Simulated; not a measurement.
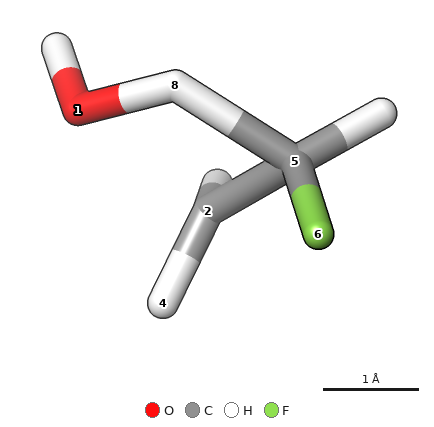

C2H5FO, before the saddle-point search. The picture is a stick view, seen at a tilt.

The reaction that was planned forms O1–H8 and breaks O1–C2, C5–H8 (atoms numbered from 1 in input order).

Theory: RKS PBE0-D4/def2-TZVP.

The input:
```yaml
crystal:
  periodic: [false, false, false]
  atoms:
    - {symbol: O, position_ang: [-1.307488, -0.452851, 0.565041]}
    - {symbol: C, position_ang: [0.300737, -0.576383, -0.231661]}
    - {symbol: H, position_ang: [-0.006779, -0.895136, -1.232796]}
    - {symbol: H, position_ang: [0.731244, -1.360556, 0.398155]}
    - {symbol: C, position_ang: [0.665367, 0.776605, -0.013929]}
    - {symbol: F, position_ang: [1.564320, 1.014011, 0.989260]}
    - {symbol: H, position_ang: [0.832976, 1.429136, -0.879429]}
    - {symbol: H, position_ang: [-0.738517, 0.595945, 0.473061]}
    - {symbol: H, position_ang: [-2.041661, -0.530671, -0.067603]}
basis:
  gaussian: {orbitals: def2-TZVP}
hamiltonian: {xc: pbe0, dispersion: d4}
saddle:
  f_tol: 0.01
  max_steps: 50
  order_check: false
  mode_guess:
    - [-0.1971, 0.2873, 0.1618]
    - [0.4227, 0.1116, -0.1401]
    - [-0.0175, 0.0316, 0.0190]
    - [-0.0118, 0.0135, 0.0196]
    - [0.3458, -0.1553, -0.1664]
    - [-0.0057, 0.0438, 0.0332]
    - [-0.0147, 0.0588, -0.0108]
    - [-0.4728, -0.4740, 0.0519]
    - [-0.0488, 0.0827, 0.0318]
```

What does the optimiser find from here?

Answer. The search converged after 11 steps with a largest force component of 0.00032 eV/Å and a curvature of −31.73 eV/Å² along the mode that it followed. H9 moves most after the best rigid fit: 0.061 Å. Largest moves by element: H 0.061 Å, F 0.036 Å, C 0.018 Å, O 0.015 Å. Some distances before and after: C5–H8 1.497 → 1.470 Å, O1–H8 1.197 → 1.215 Å, C5–H7 1.097 → 1.085 Å, C2–H3 1.095 → 1.084 Å. Bond angles that change, for instance: H8–O1–H9 112.3° → 114.7°.

Final geometry:

```xyz
9

O    -1.3074   -0.4394    0.5724
C     0.3143   -0.5767   -0.2429
H    -0.0055   -0.8785   -1.2340
H     0.7210   -1.3615    0.3840
C     0.6665    0.7713   -0.0263
F     1.5361    1.0109    1.0108
H     0.8574    1.4257   -0.8707
H    -0.7224    0.6162    0.4299
H    -2.0598   -0.5679   -0.0232
```

After the run, drawn alike:

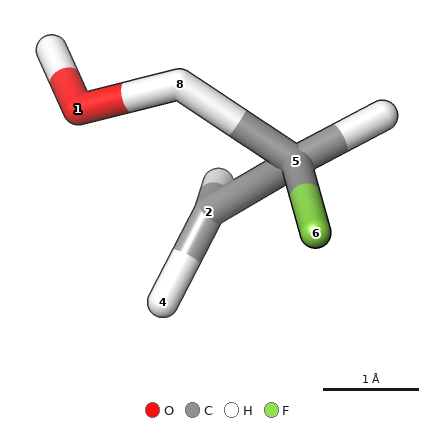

The run behind this (9 atoms in its input) took 56 s of wall time on 4 threads (processor not recorded). The program was a development build.
